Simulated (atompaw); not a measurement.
## Pseudopotential generation for Ar

System: argon (Ar, Z = 18), core [Ne], reference valence 3s2 3p6, valence charge 8.
Method: PAW (atompaw) potential, PBE, scalar-relativistic, made with atompaw 4.2.0.5.

Summary:

- outcome: generated
- cutoffs needed: 30 Ry and 70 Ry (the cutoffs, on a coarse ladder, from which the occupation-weighted sum of valence levels, in a spherical-Bessel basis at the reference potential, stays within 10 and 1 mRy of its value at 400 Ry); ghost states and empty shells don't enter this sum
- ghost test: no ghost state below the valence levels in the s, p, d, f channels (spherical-Bessel basis up to 400 Ry, 20 bohr box)
- lowest eigenvalue of the overlap operator S in a Bessel basis (separate test): 0.48 (s channel)
- overlap eigenvalues printed by atompaw (projector basis): 1.78, 3.17, 3.74, 4.56
- share of each valence orbital outside the PAW sphere: 3s 66 %, 3p 75 %
- range over which the phases arctan(r u′/u) at the test radius agree within 0.05 rad (a looser test near the poles than one of phase shifts): s: over the whole range computed; p: over the whole range computed
- valence energy, all-electron and PAW: −95.0809 and −95.0810 Ry
- hardware: 1 CPU thread, shared host
- wall time: 1.3 s

Input:
```
Ar 18
GGA-PBE scalarrelativistic loggrid 1500 logderivrange -4 5 226
3 3 0 0 0 0
0 0 0
c
c
v
c
v
1
1.14 0.96 1.14 1.00
y
-1.35
n
y
0.5
n
custom rrkj gramschmidtortho besselshape
bessel
1.14
1.14
1.14
1.14
```

The lines that ask for output files, and the closing END, are left off the end of the input.

Command:
```bash
atompaw < Ar.input > Ar.log
```

Log:
```
 Completed calculations for Ar (AE)

 Exchange-correlation type: GGA, Perdew-Burke-Ernzerhof

 Radial integration grid is logarithmic
 r0 =   4.4816477E-04 h =   8.0669659E-03   n =      1500 rmax =   8.0000000E+01

 Scalar relativistic calculation

 AEatom converged in  32 iterations
   nz     =  18.00
   delta  =       9.167536679170E-17

 All Electron Orbital energies:
  n  l      occupancy      energy
  1  0      2.0000000E+00 -2.2934201E+02
  2  0      2.0000000E+00 -2.1828401E+01
  3  0      2.0000000E+00 -1.7850570E+00
  2  1      6.0000000E+00 -1.6896306E+01
  3  1      6.0000000E+00 -7.5482734E-01

 Total energy
   Total                    :    -1058.45974942553039

 ---
 Completed calculations for Ar (SC)

 Exchange-correlation type: GGA, Perdew-Burke-Ernzerhof

 Radial integration grid is logarithmic
 r0 =   4.4816477E-04 h =   8.0669659E-03   n =      1500 rmax =   8.0000000E+01

 Scalar relativistic calculation

 SCatom converged in   3 iterations
   nz     =  18.00
   delta  =       6.029616136051E-17

 Valence Electron Orbital energies:
  n  l      occupancy      energy
   3  0      2.0000000E+00 -1.7850570E+00
   3  1      6.0000000E+00 -7.5482734E-01

 Total energy
   Total                    :    -1058.45974942397265
   Valence                  :      -95.08094913766111

 PAW parameters:
       lmax =            1
         rc =    1.1484555420871585
        irc =          974
   rc_shape =   0.96162472728603443
    rc_vloc =    1.1484555420871585
    rc_core =    1.0012229996004500
   Vloc: truncated form - Vps(r)=A.sin(qr)/r for r<rc
   Projector type: RRKJ pseudization + Gram-Schmidt ortho.
   Bessel compensation charge shape zeroed at   9.6162E-01

 Number of basis functions     4
 No.   n  nodes  l      Energy         Cp coeff         Occ
  1    3    2    0   -0.1785057E+01  0.1000000E+01  0.2000000E+01
  2  999    3    0   -0.1350000E+01  0.2145565E-03  0.0000000E+00
  3    3    1    1   -0.7548273E+00  0.1000000E+01  0.6000000E+01
  4  999    2    1    0.5000000E+00  0.3045589E-02  0.0000000E+00

 Eigenvalues of overlap operator (in the basis of projectors):
    1        1.78387074E+00
    2        3.16659650E+00
    3        3.73596040E+00
    4        4.56269386E+00

 Orbital leakage outside PAW augmentation regions
   orb  is_core?  %out_of_sphere
   1 0    T          -0.00
   2 0    T           0.18
   3 0    F          65.78
   2 1    T           0.22
   3 1    F          75.49

 Summary of PAW energies
   Total valence energy     :    -95.08098505171492
   Smooth energy            :     89.96929330989377
   One center               :   -185.05027836160869
   Smooth kinetic           :     15.63373932126530
   Vloc energy              :      5.65992586050196
   Smooth exch-corr         :     -8.92263462899281
   One-center xc            :    -52.70759546748869
```

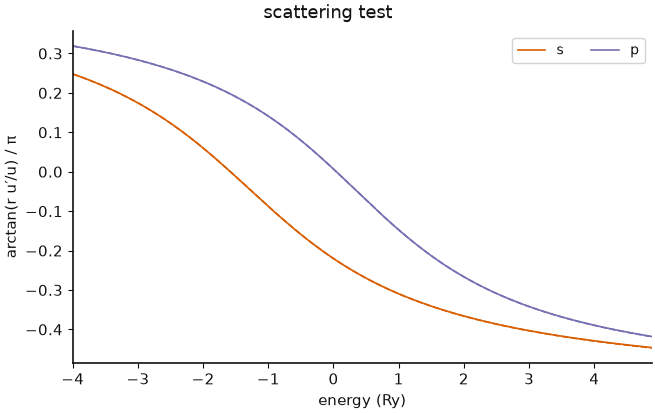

Figure 1. Unwrapped phase arctan(r u′/u) in units of π against energy, all-electron (solid) and pseudo (dashed); the pseudo phase is matched to the all-electron one at the reference energy. Here u = r R(r).

- Range over which the phases agree within 0.05 rad: s: over the whole range drawn; p: over the whole range drawn.
- Ghost states: the plot shows none: the two phases stay within 0.01 rad of each other in all channels drawn. The separate test gives: no ghost state below the valence levels in the s, p, d, f channels.
- Poles, where the radial function vanishes at the test radius: s: all-electron at no energy in the range, pseudo at no energy in the range; p: all-electron at no energy in the range, pseudo at no energy in the range.

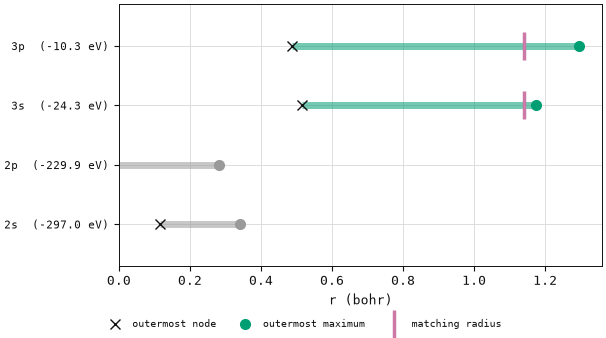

Figure 2. Outer shells of the all-electron reference atom: each bar runs from the outermost node (or the nucleus) to the outermost maximum of u(r); the tick is the radius chosen for the pseudo-wave. Shells without a tick have no pseudo-wave of their own. Levels, nodes and maxima are from ld1.x, scalar-relativistic.

- Radii against the shells: 3s: 1.14 bohr, between node and maximum; 3p: 1.14 bohr, between node and maximum.

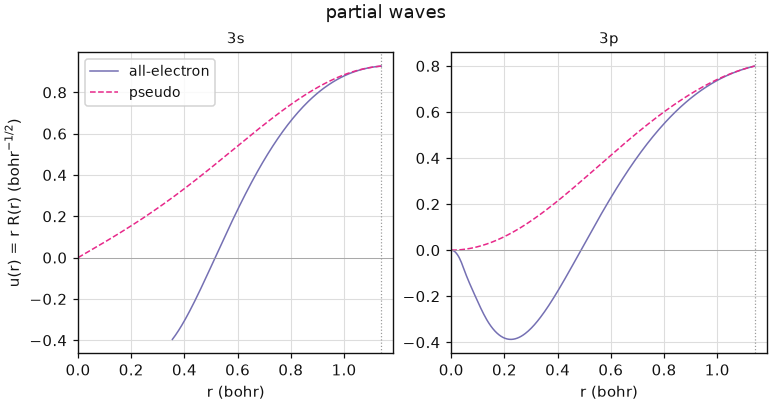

Figure 3. Partial waves u(r) = r R(r), all-electron (solid) and pseudo (dashed). Dotted lines mark the matching radii. The innermost oscillations of some all-electron curves aren't drawn. Pseudo-waves: 3s has no node; 3p has no node.

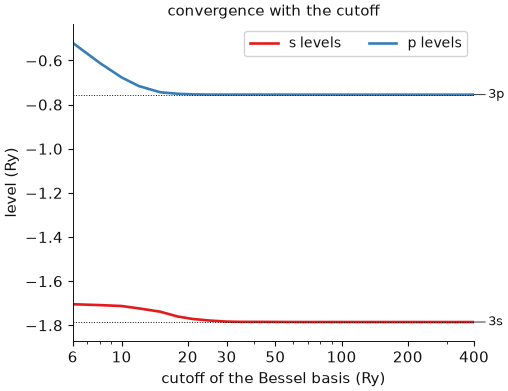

Figure 4. The pseudo-atom Hamiltonian at the reference potential is diagonalised in spherical Bessel functions (20 bohr box) up to the cutoff. Curves: the lowest levels of each channel that holds a bound state. Dotted lines: the all-electron valence levels.

- Ghost states: no ghost state below the valence levels in the s, p, d, f channels. The curves of the valence states settle on the dotted lines.
- All-electron valence levels: 3s: -1.79 Ry; 3p: -0.75 Ry.
